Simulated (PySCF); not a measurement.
Geometry relaxation of Si2NH4ClF2

- system: Si2NH4ClF2, SMILES F[Si](F)(Cl)N[SiH3]
- method: PBE0-D3(BJ)/def2-SVP geometry optimisation, gas phase (PySCF 2.14.0)

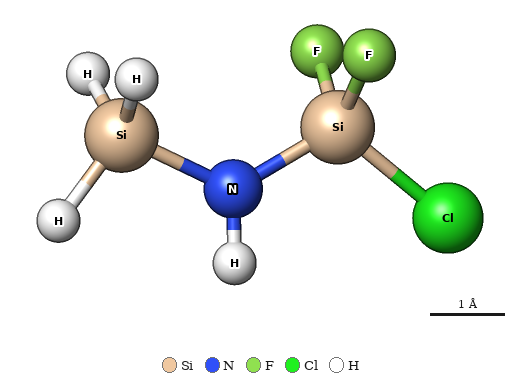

Fig. 1: The starting structure (ball-and-stick view, seen at a tilt).

Input:
```
{"job": {"xc": "PBE0", "basis": "def2-SVP", "d3": "d3bj", "grid": 2, "kind": "geom", "shake": 0.01}, "charge": 0, "multiplicity": 1}
Si    -1.072964     0.093311     0.996919
N      0.127884     0.630013    -0.065356
Si     1.123182    -0.392932    -1.071672
F     -2.125049    -0.782616     0.214796
F     -0.529759    -0.961887     2.019431
Cl    -1.988161     1.615683     1.933887
H      0.309810     1.621997    -0.122511
H      1.907490    -1.289943    -0.197876
H      0.282532    -1.123941    -1.967041
H      2.006586     0.564731    -1.739103
```

The first line tells a small driver script what to run in PySCF; the rest is the geometry in Å.

Machine: 1 CPU thread, shared host.

Command:
```bash
OMP_NUM_THREADS=1 python <driver script> task.json out
```

What the program printed:
```
step   0  E = -1295.08201010  max force = 0.026190
step   1  E = -1295.08783039  max force = 0.006542
step   2  E = -1295.08832327  max force = 0.001890
step   3  E = -1295.08839579  max force = 0.000462
step   4  E = -1295.08841547  max force = 0.000287
step   5  E = -1295.08844538  max force = 0.000708
step   6  E = -1295.08847271  max force = 0.000797
step   7  E = -1295.08849293  max force = 0.000470
step   8  E = -1295.08851824  max force = 0.000629
step   9  E = -1295.08893281  max force = 0.002165
step  10  E = -1295.08905173  max force = 0.001189
step  11  E = -1295.08914563  max force = 0.000928
step  12  E = -1295.08930871  max force = 0.002643
step  13  E = -1295.08903747  max force = 0.005902
step  14  E = -1295.08956710  max force = 0.002532
step  15  E = -1295.08965027  max force = 0.001466
step  16  E = -1295.08973853  max force = 0.000331
step  17  E = -1295.08976605  max force = 0.000239
step  18  E = -1295.08978138  max force = 0.000267
step  19  E = -1295.08980053  max force = 0.000301
step  20  E = -1295.08981581  max force = 0.000273
step  21  E = -1295.08982943  max force = 0.000364
optimisation converged
```

Trajectory as extended XYZ (Å, eV, eV/Å), 22 frames, from step=0 to step=21:
```
10
Properties=species:S:1:pos:R:3:forces:R:3 step=0 energy=-35240.97650
Si   -1.0730    0.0933    0.9969    0.3453   0.9629  -0.8516
N     0.1279    0.6300   -0.0654   -0.2703   0.1153   0.3485
Si    1.1232   -0.3929   -1.0717    0.4377   0.6654   0.9521
F    -2.1250   -0.7826    0.2148   -1.1059  -0.5295  -0.7691
F    -0.5298   -0.9619    2.0194    0.7784  -0.8591   1.3468
Cl   -1.9882    1.6157    1.9339   -0.1798   0.3748   0.2587
H     0.3098    1.6220   -0.1225   -0.0138   0.1941   0.0549
H     1.9075   -1.2899   -0.1979    0.1825  -0.3271  -0.0091
H     0.2825   -1.1239   -1.9670   -0.5611  -0.7590  -0.8903
H     2.0066    0.5647   -1.7391    0.3872   0.1620  -0.4409
10
Properties=species:S:1:pos:R:3:forces:R:3 step=1 energy=-35241.13488
Si   -1.1831    0.1229    1.0658   -0.0994   0.2165   0.3364
N     0.0866    0.6389    0.0759    0.0849  -0.0194  -0.2310
Si    1.1491   -0.3386   -0.9339    0.0769  -0.0470   0.0152
F    -2.3049   -0.7016    0.2626    0.1521  -0.0079   0.0862
F    -0.6323   -0.8638    2.2088   -0.1350  -0.1234  -0.1239
Cl   -2.0878    1.6991    1.9974    0.0930  -0.0928  -0.1504
H     0.2535    1.6404    0.0408   -0.0620  -0.0034   0.0438
H     1.9441   -1.3035   -0.1153    0.0055   0.0832   0.0114
H     0.3732   -1.1350   -1.9200   -0.1079  -0.0343  -0.0632
H     2.0512    0.5969   -1.6658   -0.0082   0.0286   0.0754
10
Properties=species:S:1:pos:R:3:forces:R:3 step=2 energy=-35241.14829
Si   -1.1851    0.1230    1.0837   -0.0061   0.0409   0.0972
N     0.0842    0.6089    0.0745    0.0160   0.0508  -0.0560
Si    1.1581   -0.3412   -0.9461   -0.0375  -0.0642   0.0076
F    -2.3153   -0.6892    0.2851   -0.0006  -0.0298   0.0052
F    -0.6770   -0.8920    2.2201   -0.0335  -0.0231  -0.0398
Cl   -2.0568    1.7293    1.9826    0.0687  -0.0387  -0.0578
H     0.2434    1.6114    0.0421   -0.0241   0.0298   0.0254
H     1.9788   -1.2831   -0.1305    0.0204   0.0167  -0.0030
H     0.3836   -1.1424   -1.9383   -0.0107   0.0072   0.0019
H     2.0356    0.6309   -1.6569    0.0075   0.0104   0.0193
10
Properties=species:S:1:pos:R:3:forces:R:3 step=3 energy=-35241.15027
Si   -1.1800    0.1204    1.0846   -0.0041   0.0152   0.0165
N     0.0834    0.6146    0.0718   -0.0049   0.0085  -0.0093
Si    1.1526   -0.3428   -0.9457   -0.0020   0.0041  -0.0073
F    -2.3143   -0.6859    0.2857   -0.0237  -0.0152  -0.0096
F    -0.6800   -0.9118    2.2081    0.0088  -0.0017  -0.0100
Cl   -2.0327    1.7315    1.9844    0.0120   0.0063   0.0072
H     0.2377    1.6186    0.0434   -0.0094  -0.0144   0.0111
H     1.9830   -1.2733   -0.1275    0.0066  -0.0047  -0.0046
H     0.3732   -1.1480   -1.9319    0.0054   0.0078   0.0157
H     2.0265    0.6324   -1.6566    0.0112  -0.0059  -0.0097
10
Properties=species:S:1:pos:R:3:forces:R:3 step=4 energy=-35241.15080
Si   -1.1816    0.1198    1.0863    0.0072  -0.0129  -0.0133
N     0.0799    0.6118    0.0695   -0.0041  -0.0043  -0.0128
Si    1.1524   -0.3421   -0.9484    0.0035   0.0094   0.0123
F    -2.3248   -0.6794    0.2920   -0.0124   0.0080   0.0011
F    -0.6805   -0.9198    2.2021    0.0106  -0.0017   0.0005
Cl   -2.0156    1.7352    1.9943   -0.0043   0.0107   0.0147
H     0.2322    1.6160    0.0440    0.0000  -0.0002   0.0037
H     1.9893   -1.2678   -0.1308    0.0012  -0.0038  -0.0044
H     0.3740   -1.1517   -1.9304   -0.0005  -0.0001   0.0045
H     2.0240    0.6336   -1.6623   -0.0013  -0.0050  -0.0064
10
Properties=species:S:1:pos:R:3:forces:R:3 step=5 energy=-35241.15162
Si   -1.1809    0.1205    1.0886    0.0133  -0.0326  -0.0364
N     0.0737    0.6118    0.0624   -0.0121  -0.0181  -0.0098
Si    1.1489   -0.3422   -0.9528    0.0194   0.0091   0.0283
F    -2.3465   -0.6573    0.3043    0.0127   0.0347   0.0153
F    -0.6737   -0.9393    2.1823    0.0094   0.0000   0.0084
Cl   -1.9773    1.7376    2.0263   -0.0207   0.0093   0.0189
H     0.2240    1.6161    0.0412    0.0120   0.0094  -0.0091
H     1.9987   -1.2556   -0.1340   -0.0067  -0.0010  -0.0026
H     0.3689   -1.1653   -1.9206   -0.0102  -0.0110  -0.0098
H     2.0136    0.6295   -1.6812   -0.0170   0.0001  -0.0032
10
Properties=species:S:1:pos:R:3:forces:R:3 step=6 energy=-35241.15236
Si   -1.1760    0.1245    1.0927    0.0106  -0.0334  -0.0410
N     0.0667    0.6145    0.0513   -0.0208  -0.0203   0.0017
Si    1.1412   -0.3452   -0.9589    0.0293   0.0030   0.0291
F    -2.3730   -0.6198    0.3227    0.0306   0.0386   0.0170
F    -0.6594   -0.9643    2.1527    0.0055   0.0029   0.0178
Cl   -1.9240    1.7378    2.0767   -0.0224   0.0024   0.0160
H     0.2174    1.6186    0.0323    0.0215   0.0151  -0.0217
H     2.0089   -1.2396   -0.1374   -0.0112   0.0038  -0.0003
H     0.3554   -1.1898   -1.9022   -0.0160  -0.0174  -0.0172
H     1.9922    0.6187   -1.7135   -0.0272   0.0054  -0.0013
10
Properties=species:S:1:pos:R:3:forces:R:3 step=7 energy=-35241.15291
Si   -1.1685    0.1301    1.0973    0.0027  -0.0124  -0.0228
N     0.0634    0.6187    0.0428   -0.0187  -0.0087   0.0147
Si    1.1327   -0.3499   -0.9637    0.0212  -0.0043   0.0117
F    -2.3870   -0.5888    0.3376    0.0242   0.0207   0.0101
F    -0.6441   -0.9786    2.1328    0.0012   0.0021   0.0163
Cl   -1.8853    1.7361    2.1174   -0.0092  -0.0067   0.0039
H     0.2171    1.6224    0.0205    0.0193   0.0102  -0.0222
H     2.0147   -1.2283   -0.1404   -0.0063   0.0073   0.0015
H     0.3384   -1.2129   -1.8837   -0.0120  -0.0148  -0.0118
H     1.9680    0.6068   -1.7441   -0.0223   0.0067  -0.0015
10
Properties=species:S:1:pos:R:3:forces:R:3 step=8 energy=-35241.15360
Si   -1.1536    0.1404    1.1079   -0.0071   0.0197   0.0048
N     0.0595    0.6240    0.0302   -0.0019   0.0106   0.0323
Si    1.1170   -0.3599   -0.9732   -0.0063  -0.0112  -0.0176
F    -2.4053   -0.5371    0.3656   -0.0071  -0.0089  -0.0008
F    -0.6213   -0.9981    2.1068    0.0000  -0.0032   0.0030
Cl   -1.8189    1.7345    2.1818    0.0102  -0.0125  -0.0132
H     0.2198    1.6266   -0.0031    0.0067  -0.0029  -0.0111
H     2.0295   -1.2057   -0.1500    0.0079   0.0095   0.0019
H     0.3074   -1.2568   -1.8484    0.0020  -0.0045   0.0058
H     1.9153    0.5875   -1.8013   -0.0042   0.0033  -0.0052
10
Properties=species:S:1:pos:R:3:forces:R:3 step=9 energy=-35241.16488
Si   -1.0904    0.1828    1.1538   -0.0242   0.0828   0.0524
N     0.0304    0.6413   -0.0280    0.0743   0.0312   0.0870
Si    1.0459   -0.3986   -1.0161   -0.1113  -0.0541  -0.0845
F    -2.4948   -0.2748    0.5288   -0.0785  -0.0412   0.0133
F    -0.5614   -1.1026    1.9590    0.0033  -0.0079  -0.0578
Cl   -1.4507    1.7053    2.4556    0.0154  -0.0169  -0.0404
H     0.2107    1.6389   -0.1047   -0.0296  -0.0334   0.0183
H     2.1142   -1.0711   -0.2237    0.0475   0.0184  -0.0007
H     0.1976   -1.4505   -1.6558    0.0527   0.0347   0.0398
H     1.6479    0.4849   -2.0525    0.0504  -0.0136  -0.0272
10
Properties=species:S:1:pos:R:3:forces:R:3 step=10 energy=-35241.16812
Si   -1.1005    0.1827    1.1569   -0.0055   0.0003  -0.0090
N     0.0273    0.6316   -0.0232    0.0611   0.0012   0.0205
Si    1.0499   -0.3959   -1.0215   -0.0463  -0.0130   0.0092
F    -2.5147   -0.2637    0.5422   -0.0245   0.0005   0.0134
F    -0.5783   -1.1114    1.9515    0.0017  -0.0183  -0.0213
Cl   -1.4367    1.7079    2.4598    0.0030  -0.0046  -0.0226
H     0.2033    1.6292   -0.0973   -0.0131   0.0198   0.0038
H     2.1358   -1.0502   -0.2349    0.0211   0.0236  -0.0050
H     0.2178   -1.4605   -1.6516   -0.0009  -0.0053   0.0092
H     1.6455    0.4858   -2.0656    0.0033  -0.0043   0.0018
10
Properties=species:S:1:pos:R:3:forces:R:3 step=11 energy=-35241.17067
Si   -1.1059    0.1798    1.1504   -0.0200  -0.0195  -0.0384
N     0.0285    0.6377   -0.0200    0.0190  -0.0286  -0.0137
Si    1.0507   -0.3923   -1.0167    0.0477   0.0297   0.0406
F    -2.5300   -0.2462    0.5404    0.0219   0.0278   0.0059
F    -0.5907   -1.1342    1.9163    0.0079  -0.0193  -0.0015
Cl   -1.4219    1.6914    2.4715   -0.0101   0.0072   0.0147
H     0.1982    1.6366   -0.0923   -0.0035   0.0114  -0.0045
H     2.1595   -1.0140   -0.2337   -0.0038   0.0148  -0.0066
H     0.2285   -1.4780   -1.6177   -0.0316  -0.0250  -0.0001
H     1.6324    0.4747   -2.0818   -0.0275   0.0017   0.0035
10
Properties=species:S:1:pos:R:3:forces:R:3 step=12 energy=-35241.17511
Si   -1.1180    0.1730    1.1345   -0.0312  -0.0591  -0.0783
N     0.0342    0.6481   -0.0114   -0.0580  -0.0428  -0.0404
Si    1.0596   -0.3831   -1.0024    0.1359   0.0599   0.0530
F    -2.5604   -0.1912    0.5236    0.0708   0.0664  -0.0044
F    -0.6289   -1.1906    1.8278    0.0174  -0.0051   0.0239
Cl   -1.3912    1.6421    2.5095   -0.0225   0.0077   0.0620
H     0.1888    1.6494   -0.0832    0.0199   0.0086  -0.0145
H     2.2245   -0.9204   -0.2369   -0.0304  -0.0069   0.0006
H     0.2571   -1.5224   -1.5219   -0.0398  -0.0347  -0.0017
H     1.5838    0.4507   -2.1232   -0.0622   0.0061  -0.0003
10
Properties=species:S:1:pos:R:3:forces:R:3 step=13 energy=-35241.16773
Si   -1.1504    0.1568    1.0769   -0.0682  -0.0982  -0.1460
N     0.0528    0.6898    0.0134   -0.2397  -0.0753  -0.0872
Si    1.0884   -0.3570   -0.9472    0.3035   0.1566  -0.0374
F    -2.6332   -0.0039    0.4682    0.2033   0.0828  -0.0312
F    -0.7436   -1.3347    1.5144   -0.0256   0.0274   0.1580
Cl   -1.3131    1.4388    2.6395   -0.0367  -0.0025   0.1703
H     0.1677    1.6959   -0.0635    0.0869  -0.0019  -0.0366
H     2.3947   -0.6259   -0.2700   -0.0727  -0.0446   0.0440
H     0.3724   -1.6354   -1.1834   -0.0381  -0.0399  -0.0226
H     1.4137    0.3313   -2.2319   -0.1128  -0.0045  -0.0113
10
Properties=species:S:1:pos:R:3:forces:R:3 step=14 energy=-35241.18214
Si   -1.1364    0.1637    1.1104   -0.0174  -0.0791  -0.0890
N     0.0442    0.6570    0.0021   -0.1182  -0.0171  -0.0413
Si    1.0813   -0.3693   -0.9799    0.1302   0.0590   0.0307
F    -2.5975   -0.0851    0.4866    0.0913   0.0663  -0.0189
F    -0.7049   -1.2696    1.6937    0.0183   0.0271   0.0602
Cl   -1.3521    1.5470    2.5814   -0.0205  -0.0032   0.0718
H     0.1813    1.6609   -0.0733    0.0376  -0.0015  -0.0131
H     2.3248   -0.7681   -0.2543   -0.0354  -0.0246   0.0083
H     0.3217   -1.5893   -1.3632   -0.0218  -0.0265  -0.0021
H     1.4869    0.4084   -2.1870   -0.0641  -0.0003  -0.0068
10
Properties=species:S:1:pos:R:3:forces:R:3 step=15 energy=-35241.18440
Si   -1.1305    0.1671    1.1121   -0.0173  -0.0272  -0.0402
N     0.0461    0.6588    0.0001   -0.0587  -0.0174  -0.0284
Si    1.0792   -0.3731   -0.9805    0.0754   0.0404   0.0117
F    -2.5829   -0.0897    0.4747    0.0393   0.0333  -0.0076
F    -0.6944   -1.2553    1.7178    0.0121   0.0164   0.0240
Cl   -1.3653    1.5543    2.5782   -0.0085  -0.0061   0.0400
H     0.1898    1.6616   -0.0774    0.0238  -0.0053  -0.0032
H     2.3134   -0.7913   -0.2516   -0.0164  -0.0114   0.0038
H     0.3086   -1.5847   -1.3720   -0.0144  -0.0192   0.0036
H     1.4854    0.4079   -2.1847   -0.0354  -0.0035  -0.0038
10
Properties=species:S:1:pos:R:3:forces:R:3 step=16 energy=-35241.18681
Si   -1.1321    0.1703    1.1066    0.0002   0.0026  -0.0002
N     0.0509    0.6607    0.0016   -0.0170  -0.0002  -0.0146
Si    1.0847   -0.3735   -0.9755    0.0025   0.0032  -0.0019
F    -2.5829   -0.0489    0.4549   -0.0024  -0.0031  -0.0019
F    -0.7152   -1.2646    1.6957   -0.0005   0.0042   0.0058
Cl   -1.3591    1.5275    2.6033    0.0043  -0.0031   0.0071
H     0.1983    1.6627   -0.0793    0.0138  -0.0006   0.0065
H     2.3380   -0.7577   -0.2620    0.0014   0.0018  -0.0011
H     0.3234   -1.6063   -1.3211    0.0019  -0.0013   0.0059
H     1.4433    0.3855   -2.2079   -0.0041  -0.0035  -0.0056
10
Properties=species:S:1:pos:R:3:forces:R:3 step=17 energy=-35241.18755
Si   -1.1337    0.1713    1.1041    0.0068   0.0054   0.0083
N     0.0524    0.6616    0.0023   -0.0093   0.0040  -0.0106
Si    1.0867   -0.3727   -0.9741   -0.0123  -0.0044  -0.0036
F    -2.5868   -0.0242    0.4507   -0.0090  -0.0121  -0.0020
F    -0.7300   -1.2736    1.6777   -0.0029   0.0027   0.0014
Cl   -1.3475    1.5099    2.6199    0.0066   0.0004  -0.0021
H     0.2016    1.6634   -0.0791    0.0091  -0.0006   0.0114
H     2.3552   -0.7285   -0.2730    0.0058   0.0060  -0.0022
H     0.3363   -1.6208   -1.2868    0.0024   0.0009   0.0038
H     1.4151    0.3693   -2.2252    0.0028  -0.0023  -0.0043
10
Properties=species:S:1:pos:R:3:forces:R:3 step=18 energy=-35241.18797
Si   -1.1342    0.1711    1.1041    0.0060   0.0020   0.0078
N     0.0520    0.6615    0.0022   -0.0065   0.0043  -0.0116
Si    1.0863   -0.3716   -0.9755   -0.0126  -0.0058  -0.0020
F    -2.5900   -0.0118    0.4527   -0.0048  -0.0110  -0.0001
F    -0.7379   -1.2794    1.6683   -0.0017   0.0019   0.0006
Cl   -1.3357    1.5002    2.6301    0.0041   0.0020  -0.0055
H     0.2032    1.6632   -0.0772    0.0065   0.0000   0.0137
H     2.3661   -0.7065   -0.2843    0.0055   0.0066  -0.0025
H     0.3449   -1.6301   -1.2657    0.0010   0.0009   0.0026
H     1.3946    0.3589   -2.2385    0.0025  -0.0010  -0.0031
10
Properties=species:S:1:pos:R:3:forces:R:3 step=19 energy=-35241.18849
Si   -1.1331    0.1695    1.1063    0.0003  -0.0029   0.0039
N     0.0501    0.6610    0.0017   -0.0007   0.0019  -0.0127
Si    1.0833   -0.3689   -0.9806   -0.0073  -0.0035  -0.0003
F    -2.5936    0.0003    0.4610    0.0035  -0.0057   0.0039
F    -0.7450   -1.2874    1.6593    0.0024   0.0001   0.0001
Cl   -1.3151    1.4879    2.6442   -0.0019   0.0036  -0.0080
H     0.2062    1.6626   -0.0708    0.0029   0.0011   0.0155
H     2.3815   -0.6703   -0.3081    0.0032   0.0055  -0.0022
H     0.3565   -1.6431   -1.2351   -0.0018  -0.0008   0.0012
H     1.3585    0.3437   -2.2616   -0.0005   0.0006  -0.0014
10
Properties=species:S:1:pos:R:3:forces:R:3 step=20 energy=-35241.18891
Si   -1.1293    0.1660    1.1115   -0.0064  -0.0053  -0.0022
N     0.0476    0.6605    0.0012    0.0074  -0.0013  -0.0091
Si    1.0770   -0.3646   -0.9898   -0.0017   0.0013  -0.0011
F    -2.5945    0.0044    0.4746    0.0102  -0.0005   0.0074
F    -0.7450   -1.2948    1.6567    0.0066  -0.0017   0.0003
Cl   -1.2930    1.4778    2.6572   -0.0078   0.0043  -0.0083
H     0.2113    1.6618   -0.0586   -0.0006   0.0013   0.0141
H     2.3962   -0.6291   -0.3427    0.0000   0.0033  -0.0013
H     0.3665   -1.6548   -1.2042   -0.0035  -0.0025   0.0003
H     1.3126    0.3283   -2.2896   -0.0042   0.0011  -0.0001
10
Properties=species:S:1:pos:R:3:forces:R:3 step=21 energy=-35241.18928
Si   -1.1203    0.1594    1.1216   -0.0133  -0.0045  -0.0097
N     0.0450    0.6601    0.0016    0.0187  -0.0037   0.0039
Si    1.0650   -0.3575   -1.0061    0.0012   0.0065  -0.0057
F    -2.5905   -0.0040    0.4962    0.0138   0.0027   0.0086
F    -0.7328   -1.3012    1.6642    0.0098  -0.0033   0.0019
Cl   -1.2690    1.4707    2.6693   -0.0121   0.0043  -0.0066
H     0.2211    1.6605   -0.0361   -0.0044   0.0012   0.0076
H     2.4105   -0.5783   -0.3973   -0.0030   0.0003   0.0004
H     0.3742   -1.6654   -1.1698   -0.0035  -0.0041  -0.0009
H     1.2462    0.3113   -2.3272   -0.0074   0.0006   0.0005
```

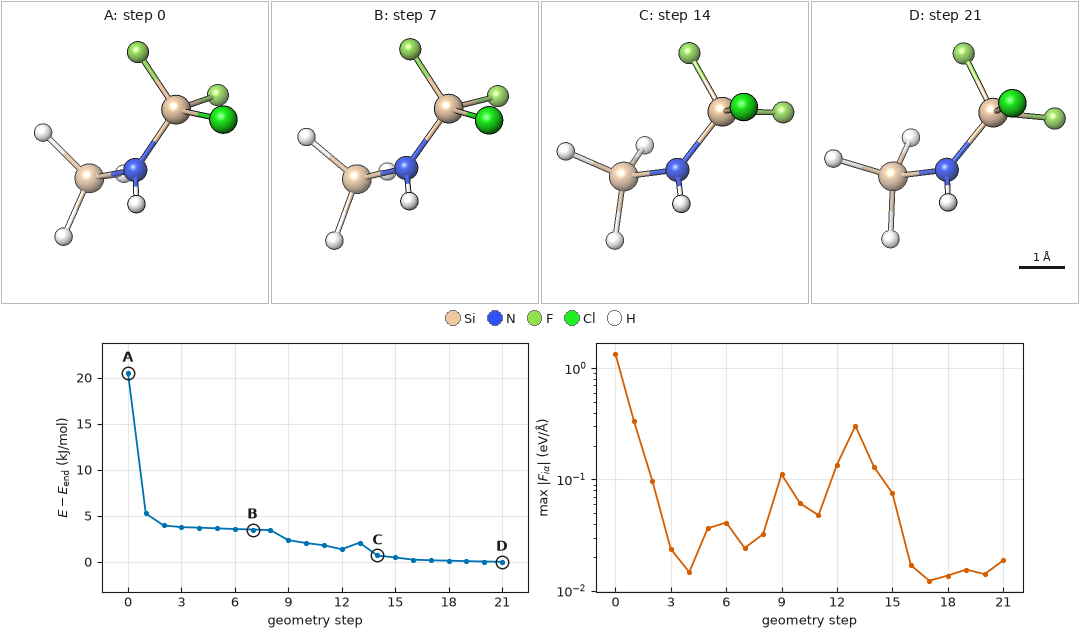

Fig. 2: Frames of the relaxation (ball-and-stick view, seen at a tilt) above the curves, on which the letters mark them (steps are counted from 0).

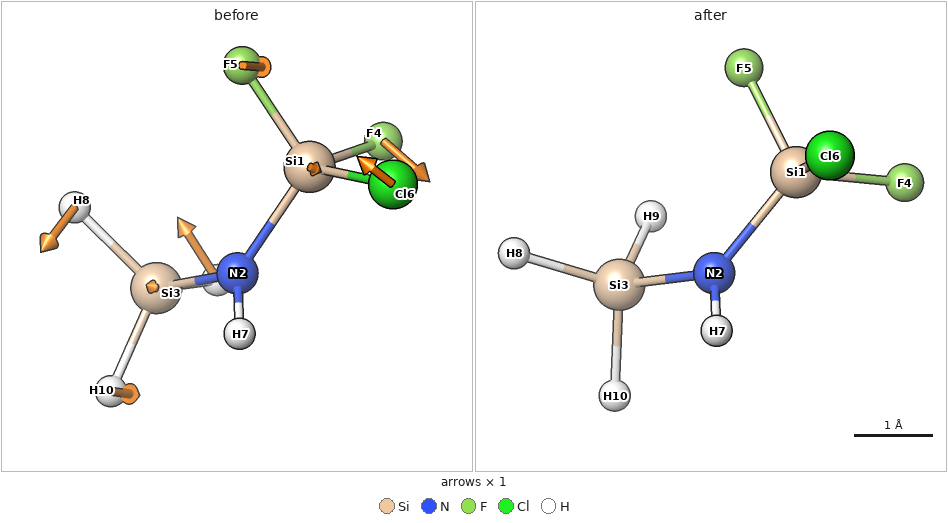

Fig. 3: Before (left) and after (right) the relaxation, at one scale (ball-and-stick view, seen at a tilt). The orange arrows give the displacements, at true length. H9 moves most after the best rigid fit: 0.99 Å. By element the largest moves are H 0.99 Å, F 0.87 Å, Cl 0.63 Å, Si 0.21 Å, N 0.04 Å. Among the contacts that change: Si3–H9 1.429 → 1.488 Å, Si1–F5 1.567 → 1.606 Å, Si1–F4 1.577 → 1.606 Å, Si3–H10 1.464 → 1.492 Å. Among the angles that change: N2–Si3–H10 102.9° → 108.6°, F4–Si1–F5 100.4° → 105.1°, N2–Si1–F4 109.8° → 113.8°. After 21 geometry steps the energy has fallen by 20.5 kJ/mol. Largest force component: 1.3 eV/Å at the start, 0.019 eV/Å at the end. (Atoms are counted from 1 in the order of the input.)

Results in brief:

- outcome: converged
- total energy: −1295.089829 hartree
- dipole moment: 2.51 D
- point group: C1
- wall time: 2.9 min
- peak memory: 0.61 GiB

Hardware: one thread of Arm Neoverse V1. The machine was shared with other jobs.
